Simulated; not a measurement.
# Where Sc sits on Ta(110)

Sc atoms on one face of a Ta(110) slab of four planes, one for every four atoms of the outermost plane. The atoms were relaxed with PBE. Deeper planes are drawn paler.

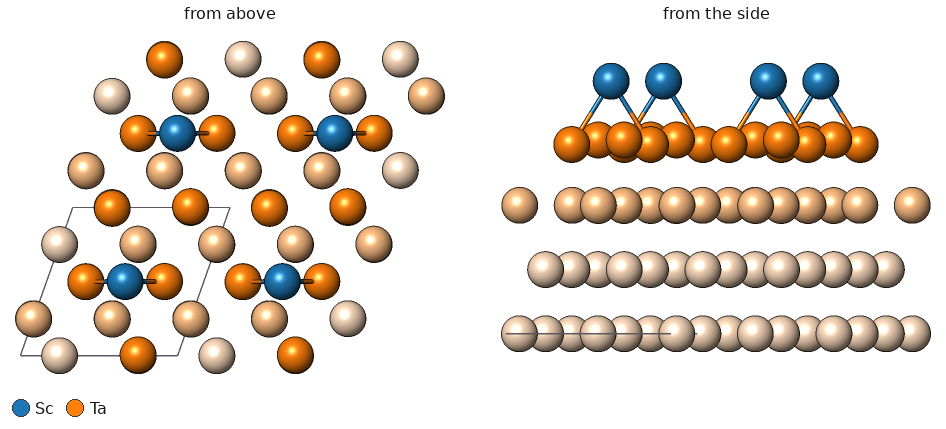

Each Sc sits on a bridge between two atoms, 2.23 Å above the outermost plane of Ta, with Sc–Ta distances of 2.72 Å. Whether another site would be lower in energy isn't told by this run.

Run time: 3.6 min on 4 threads of AMD EPYC 9R45 (Zen 5), shared host (relaxation of atoms and DOS, PBE, ScTa16, 17 atoms, k-mesh 6×6×1, cutoff 420 eV).
